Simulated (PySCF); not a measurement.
## Geometry relaxation, with input and output: C4H3IO

- system: C4H3IO, SMILES Ic1ccco1
- method: PBE0-D3(BJ)/def2-SVP geometry optimisation, gas phase (PySCF 2.14.0)

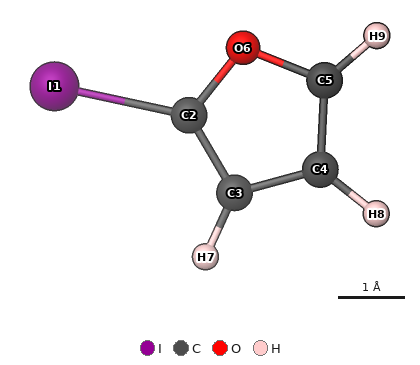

Figure 1. The structure as given in the input (ball-and-stick view, seen on its broad side; atoms are numbered from 1 in the order of the input). Bond lengths as drawn: C–C 1.37 Å, C–H 1.06 to 1.09 Å, C–I 2.11 Å and C–O 1.33 to 1.34 Å.

## Input file
```
{"job": {"xc": "PBE0", "basis": "def2-SVP", "d3": "d3bj", "grid": 1, "maxiter": 30, "shake": 0.01, "kind": "geom"}, "charge": 0, "multiplicity": 1}
I      3.173960    -0.359440     0.267640
C      1.085180    -0.152960     0.090030
C      0.280830     0.942500    -0.092540
C     -0.989210     0.442070    -0.128610
C     -0.923490    -0.914390     0.018540
O      0.363000    -1.268150     0.159600
H      0.628630     1.960660    -0.171220
H     -1.904270     1.014630    -0.256690
H     -1.656810    -1.682070     0.079520
```

The first line tells a small driver script what to run in PySCF; the rest is the geometry in Å.

Run on 1 CPU thread, shared host.

Command:
```bash
OMP_NUM_THREADS=1 python <driver script> task.json out
```

## Output
```
step   0  E = -526.70428712  max force = 0.057383
step   1  E = -526.70713666  max force = 0.012613
step   2  E = -526.70865247  max force = 0.006128
step   3  E = -526.70893693  max force = 0.004743
step   4  E = -526.70894771  max force = 0.004428
step   5  E = -526.70907299  max force = 0.001511
step   6  E = -526.70907565  max force = 0.001376
step   7  E = -526.70909179  max force = 0.000136
step   8  E = -526.70909240  max force = 0.000120
optimisation converged
```

## Trajectory as extended XYZ (Å, eV, eV/Å), 9 frames, from step=0 to step=8
```
9
Properties=species:S:1:pos:R:3:forces:R:3 step=0 energy=-14332.35368
I     3.1740   -0.3594    0.2676   -0.6906   0.1116  -0.0671
C     1.0852   -0.1530    0.0900    1.1216   0.1390   0.0568
C     0.2808    0.9425   -0.0925    2.6460   0.3990   0.1865
C    -0.9892    0.4421   -0.1286   -2.9508  -0.6251  -0.2061
C    -0.9235   -0.9144    0.0185    0.3265   0.8661   0.0404
O     0.3630   -1.2682    0.1596    0.1951  -0.5169   0.0438
H     0.6286    1.9607   -0.1712    0.0018   0.3125  -0.0512
H    -1.9043    1.0146   -0.2567   -0.0905   0.0190  -0.0061
H    -1.6568   -1.6821    0.0795   -0.5591  -0.7051   0.0031
9
Properties=species:S:1:pos:R:3:forces:R:3 step=1 energy=-14332.43122
I     3.1103   -0.3337   -0.5143    0.0436  -0.0643   0.2143
C     1.1129   -0.1621   -0.0127    0.0386  -0.0947  -0.3454
C     0.3192    0.9426    0.0146   -0.6486  -0.0351  -0.0305
C    -1.0321    0.4376    0.0711    0.5506   0.3788   0.1790
C    -0.9219   -0.9142    0.0951   -0.0708  -0.3683   0.0437
O     0.3771   -1.2893    0.0373    0.0082   0.0328  -0.0201
H     0.6350    1.9801   -0.0298    0.0550   0.0392  -0.0367
H    -1.9445    1.0248    0.1045   -0.0859   0.0142   0.0261
H    -1.6490   -1.7239    0.1695    0.1092   0.0973  -0.0304
9
Properties=species:S:1:pos:R:3:forces:R:3 step=2 energy=-14332.47246
I     3.1400   -0.3849   -0.3880   -0.0372   0.0776   0.0605
C     1.1091   -0.1471   -0.0910   -0.1548  -0.1334  -0.3151
C     0.3000    0.9516   -0.0497   -0.0369   0.0727   0.2916
C    -1.0322    0.4428    0.1046    0.1795   0.0910  -0.1670
C    -0.9198   -0.9132    0.0853    0.0669  -0.0539   0.1818
O     0.3778   -1.2761   -0.0280   -0.0293  -0.0397   0.0324
H     0.6129    1.9920   -0.0845    0.0182  -0.0019  -0.0200
H    -1.9462    1.0232    0.2104   -0.0095  -0.0138  -0.0450
H    -1.6347   -1.7267    0.1764    0.0031   0.0015  -0.0191
9
Properties=species:S:1:pos:R:3:forces:R:3 step=3 energy=-14332.48020
I     3.1327   -0.3640   -0.3619    0.0630   0.0051  -0.0097
C     1.0942   -0.1557   -0.1370    0.1003  -0.0324   0.0184
C     0.3032    0.9549   -0.0485    0.0139  -0.2439  -0.0235
C    -1.0222    0.4418    0.0954   -0.2319   0.0452   0.1318
C    -0.9209   -0.9180    0.1019    0.0186   0.1643  -0.0702
O     0.3695   -1.2869   -0.0482    0.0881   0.1418   0.0311
H     0.6265    1.9931   -0.0688   -0.0070  -0.0414  -0.0500
H    -1.9371    1.0223    0.1991   -0.0035  -0.0199  -0.0005
H    -1.6389   -1.7257    0.2034   -0.0414  -0.0187  -0.0274
9
Properties=species:S:1:pos:R:3:forces:R:3 step=4 energy=-14332.48050
I     3.1417   -0.3582   -0.3661   -0.0150   0.0106   0.0020
C     1.1003   -0.1598   -0.1353   -0.0007   0.0227   0.0842
C     0.2998    0.9419   -0.0439    0.0880   0.2277  -0.0688
C    -1.0335    0.4481    0.1021    0.2123  -0.1973   0.0348
C    -0.9164   -0.9099    0.1036   -0.1920  -0.1431  -0.0009
O     0.3741   -1.2870   -0.0386   -0.1054   0.1090  -0.0212
H     0.6254    1.9782   -0.0772    0.0114   0.0129  -0.0301
H    -1.9494    1.0279    0.1980    0.0230  -0.0233   0.0043
H    -1.6350   -1.7195    0.1927   -0.0215  -0.0193  -0.0043
9
Properties=species:S:1:pos:R:3:forces:R:3 step=5 energy=-14332.48390
I     3.1420   -0.3574   -0.3646   -0.0245   0.0022   0.0035
C     1.1004   -0.1565   -0.1334   -0.0371  -0.0552   0.0647
C     0.3025    0.9466   -0.0455   -0.0069   0.0777  -0.0302
C    -1.0280    0.4435    0.1035    0.0061  -0.0009   0.0264
C    -0.9219   -0.9145    0.1036    0.0405   0.0144  -0.0097
O     0.3714   -1.2827   -0.0377    0.0159  -0.0509  -0.0321
H     0.6261    1.9834   -0.0814   -0.0039   0.0084  -0.0221
H    -1.9434    1.0231    0.1998   -0.0011   0.0034   0.0039
H    -1.6420   -1.7238    0.1911    0.0111   0.0009  -0.0044
9
Properties=species:S:1:pos:R:3:forces:R:3 step=6 energy=-14332.48398
I     3.1381   -0.3528   -0.3584    0.0299  -0.0114  -0.0021
C     1.0980   -0.1584   -0.1262    0.0368   0.0247  -0.0514
C     0.3025    0.9485   -0.0493   -0.0177  -0.0655   0.0517
C    -1.0264    0.4430    0.1079   -0.0064   0.0096  -0.0420
C    -0.9200   -0.9150    0.1022   -0.0506  -0.0237   0.0187
O     0.3716   -1.2867   -0.0395    0.0134   0.0708   0.0231
H     0.6258    1.9853   -0.0939    0.0028  -0.0061  -0.0001
H    -1.9421    1.0219    0.2064   -0.0068  -0.0032  -0.0017
H    -1.6406   -1.7241    0.1862   -0.0015   0.0048   0.0037
9
Properties=species:S:1:pos:R:3:forces:R:3 step=7 energy=-14332.48442
I     3.1405   -0.3557   -0.3605   -0.0009   0.0018   0.0026
C     1.0998   -0.1563   -0.1274   -0.0065  -0.0032  -0.0048
C     0.3016    0.9483   -0.0472   -0.0007   0.0005   0.0056
C    -1.0278    0.4428    0.1051    0.0044   0.0030  -0.0069
C    -0.9201   -0.9150    0.1035   -0.0012  -0.0027  -0.0009
O     0.3728   -1.2838   -0.0371    0.0046   0.0018   0.0070
H     0.6239    1.9853   -0.0908   -0.0005  -0.0002  -0.0045
H    -1.9442    1.0212    0.2013   -0.0005  -0.0008   0.0004
H    -1.6396   -1.7250    0.1885    0.0013  -0.0002   0.0015
9
Properties=species:S:1:pos:R:3:forces:R:3 step=8 energy=-14332.48443
I     3.1407   -0.3538   -0.3585    0.0010   0.0007   0.0020
C     1.0997   -0.1559   -0.1273    0.0002  -0.0011   0.0062
C     0.3011    0.9484   -0.0479   -0.0011   0.0002  -0.0013
C    -1.0280    0.4424    0.1039   -0.0011  -0.0001  -0.0035
C    -0.9197   -0.9155    0.1038    0.0002   0.0014   0.0049
O     0.3736   -1.2837   -0.0349    0.0016   0.0006  -0.0043
H     0.6230    1.9855   -0.0927   -0.0010  -0.0001  -0.0043
H    -1.9448    1.0202    0.1997   -0.0003  -0.0008  -0.0017
H    -1.6387   -1.7258    0.1894    0.0005  -0.0008   0.0021
```

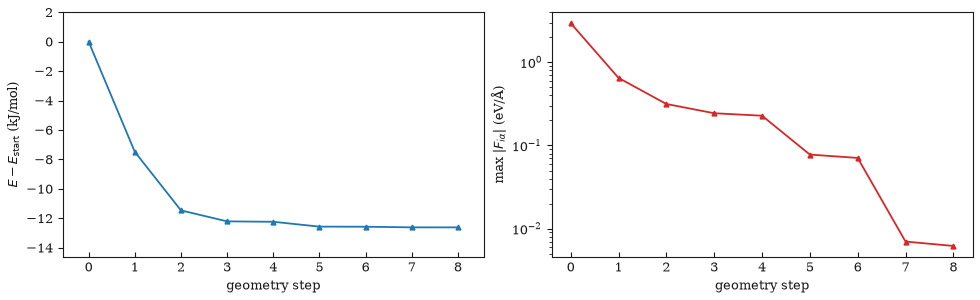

Figure 2. Progress of the relaxation, step by step (steps are counted from 0).

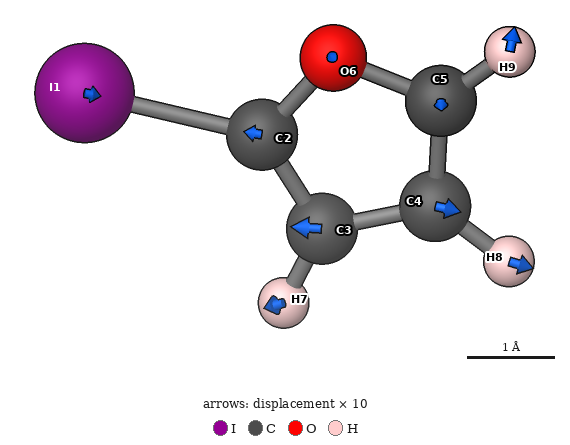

Figure 3. The starting structure with the displacements as blue arrows, magnified 10 times (ball-and-stick view, seen at a tilt). The two geometries are laid on each other by the best rigid fit. After 8 geometry steps the energy has fallen by 12.6 kJ/mol. The largest force component goes from 3 to 0.0062 eV/Å. C3 moves most after the best rigid fit: 0.038 Å. Largest moves by element: C 0.038 Å, H 0.031 Å, I 0.021 Å, O 0.011 Å. Among the contacts that change: C3–C4 1.366 → 1.430 Å, I1–C2 2.106 → 2.064 Å, C5–H9 1.063 → 1.087 Å, C2–O6 1.330 → 1.344 Å. Among the angles that change: C3–C4–C5 108.4° → 106.2°. (Atoms are counted from 1 in the order of the input.)

## Results in brief

- outcome: converged
- total energy: −526.709092 hartree
- dipole moment: 1.22 D
- point group: Cs
- wall time: 44 s
- peak memory: 0.46 GiB

Hardware: one thread of Arm Neoverse V2. The machine was shared with other jobs.
